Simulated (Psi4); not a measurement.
## HgCl2: property calculation

HgCl2, computed with SCAN/def2-TZVP, RKS, core potentials def2 (Psi4 1.11).

The geometry comes from this level: GFN2-xTB.

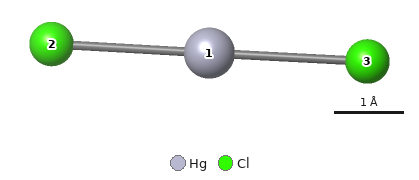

**Figure 1.** The structure as given in the input (ball-and-stick view, seen at an oblique angle; atoms are numbered from 1 in the order of the input). Sticks mark near contacts. Bond lengths as drawn: Cl–Hg 2.30 Å.

## The input (job.in)
```
memory 1600 mb

molecule m {
  Hg    -0.006080    -0.003510     0.000820
  Cl    -0.014700    -0.020320     2.301100
  Cl     0.020780     0.023830    -2.301920
  units angstrom
  symmetry c1
}

set basis def2-TZVP
set puream true
set scf_type pk
set dft_radial_points 15
set dft_spherical_points 26

energy_value, wavefunction = energy('scan', return_wfn=True)
oeprop(wavefunction, 'DIPOLE', 'QUADRUPOLE', 'MULLIKEN_CHARGES', 'LOWDIN_CHARGES')
print_variables()
```

Run on 1 thread of AMD EPYC (Zen 5), 16 GiB of memory available, shared host.

Run as:
```bash
psi4 job.in job.out -n 1
```

## What the program printed
```
Psi4 1.11 release

   => Loading Basis Set <=

    Name: DEF2-TZVP
    Role: ORBITAL
    Keyword: BASIS

    !!!  WARNING: ECP capability is in beta. Please check occupations closely.  !!!

         ---------------------------------------------------------
                                   SCF
                              RKS Reference
                        1 Threads,   1525 MiB Core
         ---------------------------------------------------------

  ==> Geometry <==

    Molecular point group: c1
    Full point group: Cs

    Geometry (in Angstrom), charge = 0, multiplicity = 1:

       Center              X                  Y                   Z               Mass
    ------------   -----------------  -----------------  -----------------  -----------------
         HG           0.002708594711     0.000316372164     0.000000000000   201.970643400000
         CL           0.018573027907     2.300619238888    -0.000000000000    34.968852682000
         CL          -0.034217139008    -2.302446519015    -0.000000000000    34.968852682000

  Running in c1 symmetry.

  Rotational constants: A =   2934.47600  B =      0.04550  C =      0.04550 [cm^-1]
  Rotational constants: A = 87973377.27184  B =   1363.99954  C =   1363.97840 [MHz]
  Nuclear repulsion =  189.558138752732049

  Charge       = 0
  Multiplicity = 1
  Electrons    = 54
  Nalpha       = 27
  Nbeta        = 27

  ==> Algorithm <==

  SCF Algorithm Type is PK.
  DIIS enabled.
  MOM disabled.
  Fractional occupation disabled.
  Guess Type is SAD.
  Energy threshold   = 1.00e-06
  Density threshold  = 1.00e-06
  Integral threshold = 1.00e-12

  ==> Primary Basis <==

  Basis Set: DEF2-TZVP
    Blend: DEF2-TZVP
    Number of shells: 41
    Number of basis functions: 117
    Number of Cartesian functions: 133
    Spherical Harmonics?: true
    Max angular momentum: 3

  Core potential: DEF2-TZVP
    Number of shells: 4
    Number of ECP primitives: 10
    Number of ECP core electrons: 60
    Max angular momentum: 3

  ==> DFT Potential <==

   => LibXC <=

    Version 7.1.2

   => Composite Functional: SCAN <=

    Deriv               =              1
    GGA                 =           TRUE
    Meta                =           TRUE

    Exchange Hybrid     =          FALSE
    MP2 Hybrid          =          FALSE

   => Exchange Functionals <=

    1.0000   XC_MGGA_X_SCAN

   => Correlation Functionals <=

    1.0000   XC_MGGA_C_SCAN

   => LibXC Density Thresholds  <==

    XC_MGGA_C_SCAN:  1.00E-15
    XC_MGGA_X_SCAN:  1.00E-15

   => Molecular Quadrature <=

    Radial Scheme          =       TREUTLER
    Pruning Scheme         =           NONE
    Nuclear Scheme         =       TREUTLER

    Blocking Scheme        =         OCTREE
    BS radius alpha        =              1
    Pruning alpha          =              1
    Radial Points          =             15
    Spherical Points       =             26
    Total Points           =           1143
    Total Blocks           =             22
    Max Points             =             91
    Max Functions          =            112
    Weights Tolerance      =       1.00E-15

  ==> Integral Setup <==

  Using in-core PK algorithm.
   Calculation information:
      Number of atoms:                   3
      Number of AO shells:              41
      Number of primitives:             77
      Number of atomic orbitals:       133
      Number of basis functions:       117

      Integral cutoff                 1.00e-12
      Number of threads:                 1

  Performing in-core PK
  Using 47658312 doubles for integral storage.
  We computed 279504 shell quartets total.
  Whereas there are 371091 unique shell quartets.

  ==> DiskJK: Disk-Based J/K Matrices <==

    J tasked:                  Yes
    K tasked:                   No
    wK tasked:                  No
    Memory [MiB]:             1135
    Schwarz Cutoff:          1E-12

  Cached 100.0% of DFT collocation blocks in 0.008 [GiB].

  Minimum eigenvalue in the overlap matrix is 8.4739775142E-03.
  Reciprocal condition number of the overlap matrix is 2.1725887698E-03.
    Using symmetric orthogonalization.

  ==> Pre-Iterations <==

  SCF Guess: Superposition of Atomic Densities via on-the-fly atomic UHF (no occupation information).

   -------------------------
    Irrep   Nso     Nmo
   -------------------------
     A        117     117
   -------------------------
    Total     117     117
   -------------------------

  ==> Iterations <==

                        Total Energy        Delta E     RMS |[F,P]|

   @RKS iter SAD: -1073.27786516916763   -1.07328e+03   0.00000e+00
   @RKS iter   1: -1073.76862307071247   -4.90758e-01   5.47561e-03 DIIS/ADIIS
   @RKS iter   2: -1073.64990340803752    1.18720e-01   6.68076e-03 DIIS/ADIIS
   @RKS iter   3: -1073.87706736591099   -2.27164e-01   1.45173e-03 DIIS/ADIIS
   @RKS iter   4: -1073.89242405160348   -1.53567e-02   2.11201e-04 DIIS/ADIIS
   @RKS iter   5: -1073.89264378113285   -2.19730e-04   6.77035e-05 DIIS
   @RKS iter   6: -1073.89267480746230   -3.10263e-05   2.11079e-05 DIIS
   @RKS iter   7: -1073.89267703076507   -2.22330e-06   6.94660e-06 DIIS
   @RKS iter   8: -1073.89267732986400   -2.99099e-07   1.11060e-06 DIIS
   @RKS iter   9: -1073.89267733297993   -3.11593e-09   8.87595e-07 DIIS
  Energy and wave function converged.

  ==> Post-Iterations <==

   Electrons on quadrature grid:
      Ntotal   =   53.9217511247 ; deviation = -7.825e-02

    Orbital Energies [Eh]
    ---------------------

    Doubly Occupied:

       1A   -101.270902     2A   -101.270783     3A     -9.309995
       4A     -9.309836     5A     -7.063180     6A     -7.063065
       7A     -7.050156     8A     -7.050156     9A     -7.049984
      10A     -7.049984    11A     -4.463155    12A     -2.637641
      13A     -2.610573    14A     -2.610573    15A     -0.803110
      16A     -0.783171    17A     -0.535858    18A     -0.508261
      19A     -0.508241    20A     -0.489669    21A     -0.487640
      22A     -0.381003    23A     -0.366541    24A     -0.303663
      25A     -0.303660    26A     -0.285918    27A     -0.285916

    Virtual:

      28A     -0.142373    29A     -0.045413    30A     -0.045403
      31A      0.043117    32A      0.104491    33A      0.111232
      34A      0.111245    35A      0.200418    36A      0.263254
      37A      0.266405    38A      0.269411    39A      0.269485
      40A      0.272021    41A      0.285230    42A      0.362428
      43A      0.362442    44A      0.410317    45A      0.410412
      46A      0.410422    47A      0.416125    48A      0.438097
      49A      0.454531    50A      0.457019    51A      0.476243
      52A      0.476278    53A      0.502342    54A      0.611189
      55A      0.707859    56A      0.707881    57A      0.934239
      58A      0.975513    59A      1.023303    60A      1.023306
      61A      1.065496    62A      1.447006    63A      1.447058
      64A      1.465906    65A      1.467972    66A      1.489692
      67A      1.489695    68A      1.551988    69A      1.616249
      70A      1.627152    71A      1.651129    72A      1.651159
      73A      1.665290    74A      1.761081    75A      1.766657
      76A      1.775121    77A      1.782229    78A      1.879155
      79A      1.879196    80A      1.886497    81A      1.922841
      82A      1.938621    83A      1.938924    84A      2.127358
      85A      2.127359    86A      2.127617    87A      2.127618
      88A      2.131278    89A      2.139033    90A      2.141837
      91A      2.149045    92A      2.227298    93A      2.227362
      94A      2.260565    95A      2.276788    96A      2.276799
      97A      2.278430    98A      2.285734    99A      2.285747
     100A      2.318647   101A      2.318651   102A      2.499322
     103A      2.851487   104A      3.211533   105A     10.738355
     106A     10.738356   107A     10.770852   108A     10.770853
     109A     10.817530   110A     10.968137   111A     25.235117
     112A     25.283977   113A     33.320268   114A     33.320321
     115A     35.584644   116A     36.306103   117A    124.627465

    Final Occupation by Irrep:
              A
    DOCC [    27 ]
    NA   [    27 ]
    NB   [    27 ]

  @RKS Final Energy: -1073.89267733297993

   => Energetics <=

    Nuclear Repulsion Energy =            189.5581387527320487
    One-Electron Energy =               -1918.3418096325403894
    Two-Electron Energy =                 725.2948006278926414
    DFT Exchange-Correlation Energy =     -70.4038070810642580
    Empirical Dispersion Energy =           0.0000000000000000
    VV10 Nonlocal Energy =                  0.0000000000000000
    Total Energy =                      -1073.8926773329799289

Computation Completed

Properties will be evaluated at   0.000000,   0.000000,   0.000000 [a0]

Properties computed using the SCF density matrix

 Multipole Moments:

 ------------------------------------------------------------------------------------
     Multipole            Electronic (a.u.)      Nuclear  (a.u.)        Total (a.u.)
 ------------------------------------------------------------------------------------

 L = 1.  Multiply by 2.5417464519 to convert [e a0] to [Debye]
 Dipole X            :          0.4158572           -0.4002024            0.0156548
 Dipole Y            :          0.0502100           -0.0467449            0.0034652
 Dipole Z            :         -0.0000000           -0.0000000           -0.0000000
 Magnitude           :                                                    0.0160338

 ------------------------------------------------------------------------------------

	total time  =          1 seconds =       0.02 minutes

Properties will be evaluated at   0.000000,   0.000000,   0.000000 [a0]
OEProp: No title given, name of density matrix used for the following properties is 'SCF density'

 Multipole Moments:

 ------------------------------------------------------------------------------------
     Multipole            Electronic (a.u.)      Nuclear  (a.u.)        Total (a.u.)
 ------------------------------------------------------------------------------------

 L = 1.  Multiply by 2.5417464519 to convert [e a0] to [Debye]
 Dipole X            :          0.4158572           -0.4002024            0.0156548
 Dipole Y            :          0.0502100           -0.0467449            0.0034652
 Dipole Z            :         -0.0000000           -0.0000000           -0.0000000
 Magnitude           :                                                    0.0160338

 L = 2.  Multiply by 1.3450342976 to convert [e a0^2] to [Debye ang]
 Quadrupole XX       :        -35.8201391            0.0925435          -35.7275956
 Quadrupole XY       :         -7.4751590            7.3768604           -0.0982986
 Quadrupole XZ       :          0.0000000            0.0000000            0.0000000
 Quadrupole YY       :       -687.4499465          643.1482492          -44.3016973
 Quadrupole YZ       :          0.0000003            0.0000000            0.0000003
 Quadrupole ZZ       :        -35.7264547            0.0000000          -35.7264547
 Traceless XX        :        217.1787077         -214.3210541            2.8576536
 Traceless YY        :       -434.4510997          428.7346516           -5.7164481
 Traceless ZZ        :        217.2723921         -214.4135976            2.8587945

 ------------------------------------------------------------------------------------
  Mulliken Charges: (a.u.)
   Center  Symbol    Alpha    Beta     Spin     Total
       1    HG     9.61073  9.61073  0.00000  0.77853
       2    CL     8.69426  8.69426  0.00000 -0.38852
       3    CL     8.69500  8.69500  0.00000 -0.39001

   Total alpha = 27.00000, Total beta = 27.00000, Total charge = -0.00000

  Lowdin Charges: (a.u.)
   Center  Symbol    Alpha    Beta     Spin     Total
       1    HG     9.87351  9.87351  0.00000  0.25298
       2    CL     8.56293  8.56293  0.00000 -0.12587
       3    CL     8.56356  8.56356  0.00000 -0.12712

  Total alpha = 27.00000, Total beta = 27.00000, Total charge = -0.00000

  Variable Map:
  ----------------------------------------------------------------------------
  "CURRENT ENERGY"              =>   -1073.892677332980
  "CURRENT REFERENCE ENERGY"    =>   -1073.892677332980
  "DD SOLVATION ENERGY"         =>       0.000000000000
  "DFT FUNCTIONAL TOTAL ENERGY" =>   -1073.892677332980
  "DFT TOTAL ENERGY"            =>   -1073.892677332980
  "DFT VV10 ENERGY"             =>       0.000000000000
  "DFT XC ENERGY"               =>     -70.403807081064
  "GRID ELECTRONS ALPHA"        =>      26.960875562356
  "GRID ELECTRONS BETA"         =>      26.960875562356
  "GRID ELECTRONS TOTAL"        =>      53.921751124712
  "NUCLEAR REPULSION ENERGY"    =>     189.558138752732
  "ONE-ELECTRON ENERGY"         =>   -1918.341809632540
  "PCM POLARIZATION ENERGY"     =>       0.000000000000
  "PE ENERGY"                   =>       0.000000000000
  "SCF ITERATION ENERGY"        =>   -1073.892677332980
  "SCF ITERATIONS"              =>       9.000000000000
  "SCF TOTAL ENERGY"            =>   -1073.892677332980
  "TWO-ELECTRON ENERGY"         =>     725.294800627893
  "XC GRID RADIAL POINTS"       =>      15.000000000000
  "XC GRID SPHERICAL POINTS"    =>      26.000000000000
  "XC GRID TOTAL POINTS"        =>    1143.000000000000

  Array Variable Map:
  ----------------------------------------------------------------------------
  "CURRENT DIPOLE"              =>       0.015654833199 ... -0.000000022339 1 by 3
  "DIPOLE"                      =>       0.015654833199 ... -0.000000022339 1 by 3
  "QUADRUPOLE"                  =>     -35.727595604658 ... -35.726454671562 1 by 6
  "SCF DIPOLE"                  =>       0.015654833199 ... -0.000000022339 1 by 3
  "SCF TOTAL ENERGIES"          =>   -1073.277865169168 ... -1073.892677332980 1 by 10

    Psi4 run time: 0:00:01.92
```

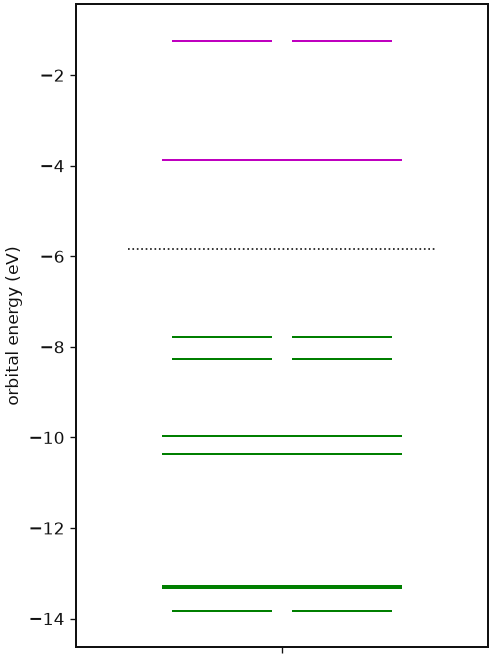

**Figure 2.** Orbital energies near the frontier; the dotted line parts filled from empty levels, and levels within 0.02 eV of each other stand side by side. Highest filled −7.78 eV, lowest empty −3.87 eV, 3.91 eV apart.

## Key numbers

```json
{"quantity": "outcome", "value": "converged"}
{"quantity": "total energy", "value": "−1073.892677 hartree"}
{"quantity": "basis functions", "value": "117"}
{"quantity": "HOMO", "value": "−7.78 eV"}
{"quantity": "LUMO", "value": "−3.87 eV"}
{"quantity": "dipole moment", "value": "0.04 D"}
{"quantity": "wall time", "value": "2.5 s"}
{"quantity": "peak memory", "value": "0.57 GiB"}
```

## Notes

These settings are looser than, or depart from, a standard set-up, so the numbers are not reference values for this system.
